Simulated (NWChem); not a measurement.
## Run report: BH₃S, single-point calculation

System: BH₃S.
Method: MP2/3-21G, RHF (NWChem 7.3.0).

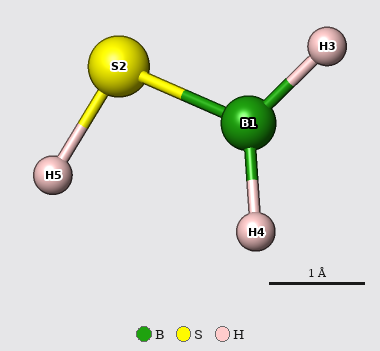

Figure 1. The input geometry (ball-and-stick view, seen at a tilt; atoms are numbered from 1 in the order of the input). Bond lengths as drawn: B–H 1.19 Å, B–S 1.76 Å and H–S 1.34 Å.

**Input file**
```
start run
title "BH3S"
memory 2200 mb
charge 0

geometry units bohr noautosym nocenter noautoz
   B   1.97533072 -8.75037682 -0.55650545
   S   1.70674394 -7.66646771  2.58571226
   H   2.48109702 -7.18454975 -2.09392993
   H   1.66579358 -10.91553053 -1.08147136
   H   1.14598661 -9.86452155  3.72909105
end

basis spherical bse
   * library 3-21G
end

scf
   singlet
   rhf
   thresh 1e-08
   maxiter 80
   noprint "final vectors analysis"
end

mp2
   freeze core 6
   tight
end

task mp2
```

Run on 1 thread of Intel Xeon (Emerald Rapids), 16 GiB of memory available, shared host.

Launched with:
```bash
nwchem run.nw > run.out
```

**Output**
```
Northwest Computational Chemistry Package (NWChem) 7.3.0
             --------------------------------------------------------

           Job information
           ---------------

    nwchem branch   = 7.3.0
    use scalapack   = T
    input           = run.nw
    prefix          = run.
    data base       = ./run.db
    status          = startup
    nproc           =        1

           Memory information
           ------------------

    heap     =     72089598 doubles =      550.0 Mbytes
    stack    =     72089595 doubles =      550.0 Mbytes
    global   =    144179200 doubles =     1100.0 Mbytes (distinct from heap & stack)
    total    =    288358393 doubles =     2200.0 Mbytes
    verify   = yes
    hardfail = no

           Directory information
           ---------------------

  0 permanent = .
  0 scratch   = .

                                NWChem Input Module
                                -------------------

                                       BH3S
                                       ----

                             Geometry "geometry" -> ""
                             -------------------------

 Output coordinates in a.u. (scale by  1.000000000 to convert to a.u.)

  No.       Tag          Charge          X              Y              Z
 ---- ---------------- ---------- -------------- -------------- --------------
    1 B                    5.0000     1.97533072    -8.75037682    -0.55650545
    2 S                   16.0000     1.70674394    -7.66646771     2.58571226
    3 H                    1.0000     2.48109702    -7.18454975    -2.09392993
    4 H                    1.0000     1.66579358   -10.91553053    -1.08147136
    5 H                    1.0000     1.14598661    -9.86452155     3.72909105

      Atomic Mass
      -----------

      B                 11.009310
      S                 31.972070
      H                  1.007825

 Effective nuclear repulsion energy (a.u.)      43.0706194464

            Nuclear Dipole moment (a.u.)
            ----------------------------
        X                 Y               Z
 ---------------- ---------------- ----------------
    42.4774338500  -194.3799692900    39.1425586700

            XYZ format geometry
            -------------------
     5
 geometry
 B                     1.04530008    -4.63050033    -0.29449002
 S                     0.90317006    -4.05692029     1.36830010
 H                     1.31294010    -3.80190027    -1.10806008
 H                     0.88150006    -5.77625042    -0.57229004
 H                     0.60643004    -5.22008038     1.97335014

 ==============================================================================
                                internuclear distances
 ------------------------------------------------------------------------------
       center one      |      center two      | atomic units |       a.u.
 ------------------------------------------------------------------------------
    2 S                |   1 B                |     3.33475  |     3.33475
    3 H                |   1 B                |     2.25195  |     2.25195
    4 H                |   1 B                |     2.24929  |     2.24929
    5 H                |   2 S                |     2.54032  |     2.54032
 ------------------------------------------------------------------------------
                         number of included internuclear distances:          4
 ==============================================================================

 ==============================================================================
                                 internuclear angles
 ------------------------------------------------------------------------------
        center 1       |       center 2       |       center 3       |  degrees
 ------------------------------------------------------------------------------
    2 S                |   1 B                |   3 H                |   115.81
    2 S                |   1 B                |   4 H                |   121.45
    3 H                |   1 B                |   4 H                |   122.74
    1 B                |   2 S                |   5 H                |    99.24
 ------------------------------------------------------------------------------
                            number of included internuclear angles:          4
 ==============================================================================

 Summary of "ao basis" -> "" (spherical)
 ------------------------------------------------------------------------------
       Tag                 Description            Shells   Functions and Types
 ---------------- ------------------------------  ------  ---------------------
 *                           3-21G                    on all atoms

                      Basis "ao basis" -> "ao basis" (spherical)
                      -----
  [basis functions not shown]

 Summary of "ao basis" -> "ao basis" (spherical)
 ------------------------------------------------------------------------------
       Tag                 Description            Shells   Functions and Types
 ---------------- ------------------------------  ------  ---------------------
 B                           3-21G                   5        9   3s2p
 S                           3-21G                   7       13   4s3p
 H                           3-21G                   2        2   2s

                                 NWChem SCF Module
                                 -----------------

                                       BH3S

  ao basis        = "ao basis"
  functions       =    28
  atoms           =     5
  closed shells   =    12
  open shells     =     0
  charge          =   0.00
  wavefunction    = RHF
  input vectors   = atomic
  output vectors  = ./run.movecs
  use symmetry    = F
  symmetry adapt  = F

 Summary of "ao basis" -> "ao basis" (spherical)
 ------------------------------------------------------------------------------
       Tag                 Description            Shells   Functions and Types
 ---------------- ------------------------------  ------  ---------------------
 B                           3-21G                   5        9   3s2p
 S                           3-21G                   7       13   4s3p
 H                           3-21G                   2        2   2s

 Forming initial guess at       0.0s

      Superposition of Atomic Density Guess
      -------------------------------------

 Sum of atomic energies:        -421.42074692

      Non-variational initial energy
      ------------------------------

 Total energy =    -422.083165
 1-e energy   =    -666.307809
 2-e energy   =     201.154024
 HOMO         =      -0.354383
 LUMO         =       0.003850

 Starting SCF solution at       0.0s

 ----------------------------------------------
         Quadratically convergent ROHF

 Convergence threshold     :          1.000E-08
 Maximum no. of iterations :           80
 Final Fock-matrix accuracy:          1.000E-10
 ----------------------------------------------

              iter       energy          gnorm     gmax       time
             ----- ------------------- --------- --------- --------
                 1     -421.8186032487  4.33D-01  1.40D-01      0.1
                 2     -421.8402461308  1.11D-01  3.95D-02      0.1
                 3     -421.8417919216  5.07D-03  2.94D-03      0.1
                 4     -421.8417986688  1.07D-05  3.53D-06      0.2
                 5     -421.8417986688  6.84D-10  3.78D-10      0.3

       Final RHF  results
       ------------------

         Total SCF energy =   -421.841798668776
      One-electron energy =   -667.195225396748
      Two-electron energy =    202.282807281552
 Nuclear repulsion energy =     43.070619446420

        Time for solution =      0.3s

             Final eigenvalues
             -----------------

              1
    1  -91.3206
    2   -8.9250
    3   -7.6045
    4   -6.5999
    5   -6.5975
    6   -6.5954
    7   -1.0169
    8   -0.6968
    9   -0.5848
   10   -0.5081
   11   -0.4513
   12   -0.4138
   13    0.0875
   14    0.1835
   15    0.2620
   16    0.3279
   17    0.3743
   18    0.5810
   19    0.5855
   20    0.6605
   21    0.7027
   22    0.7397

 center of mass
 --------------
 x =   1.77480092 y =  -8.03462761 z =   1.67595039

 moments of inertia (a.u.)
 ------------------
         130.006647322797           0.299973960917          10.589854770464
           0.299973960917         109.069545662478         -29.290024020969
          10.589854770464         -29.290024020969          23.945161850670

  Mulliken analysis of the total density
  --------------------------------------

    Atom       Charge   Shell Charges
 -----------   ------   -------------------------------------------------------
    1 B    5     4.97   1.99  0.43  1.23  0.66  0.65
    2 S   16    16.14   2.00  1.96  5.89  1.00  2.50  0.95  1.85
    3 H    1     0.98   0.46  0.53
    4 H    1     0.99   0.46  0.54
    5 H    1     0.91   0.44  0.48

       Multipole analysis of the density wrt the origin
       ------------------------------------------------

     L   x y z        total         open         nuclear
     -   - - -        -----         ----         -------
     0   0 0 0     -0.000000      0.000000     24.000000

     1   1 0 0     -0.083619      0.000000     42.477434
     1   0 1 0     -0.552266      0.000000   -194.379969
     1   0 0 1     -0.102040      0.000000     39.142559

     2   2 0 0    -16.635228      0.000000     76.361251
     2   1 1 0     -0.114470      0.000000   -343.092793
     2   1 0 1     -0.576857      0.000000     62.390705
     2   0 2 0     -7.462934      0.000000   1591.316454
     2   0 1 1     -1.334864      0.000000   -302.761232
     2   0 0 2    -16.507600      0.000000    127.983261

                   NWChem MP2 Semi-direct Energy/Gradient Module
                   ---------------------------------------------

                                       BH3S

  Basis functions       =     28
  Molecular orbitals    =     28
  Frozen core           =      6
  Frozen virtuals       =      0
  Active alpha occupied =      6
  Active beta occupied  =      6
  Active alpha virtual  =     16
  Active beta virtual   =     16
  Use MO symmetry       = F
  Use skeleton AO sym   = F

  AO/Fock/Back tols     =   1.0D-11  1.0D-11  1.0D-11

 GA uses MA = F    GA memory limited = T

 Available:
  local mem=  1.26D+08
 global mem=  1.44D+08
 local disk=  0.00D+00
   1 passes of   6:        2097152                       2480                    133579.
   1 passes of   6: M    126155046           G      144177632           F     124057894.

 Semi-direct pass number   1 of   1  for RHF alpha+beta  at        0.3s
 Done moints_semi at        0.4s
 Done maket at        0.4s
 Done multipass loop at        0.4s

          -------------------------------------------
          SCF energy                -421.841798668776
          Correlation energy          -0.113813259400
          Singlet pairs               -0.083368654319
          Triplet pairs               -0.030444605081
          Total MP2 energy          -421.955611928176
          -------------------------------------------

          ---------------------------------------------------
                    Spin Component Scaled (SCS) MP2
          Same spin pairs                     -0.020296403388
          Same spin scaling factor             0.333333333333
          Opposite spin pairs                 -0.093516856013
          Opposite spin scaling fact.          1.200000000000
          SCS-MP2 correlation energy          -0.118985695011
          Total SCS-MP2 energy              -421.960784363787
          ---------------------------------------------------

 -----------------------
 Task  times  cpu:        0.4s     wall:        0.4s
 Total times  cpu:        0.4s     wall:        0.4s
```

**Summary**

```csv
quantity,value
outcome,converged
total energy,−421.955612 hartree
SCF energy,−421.841799 hartree
correlation energy,−0.113813 hartree
basis functions,28
wall time,0.9 s
peak memory,0.1 GiB
```
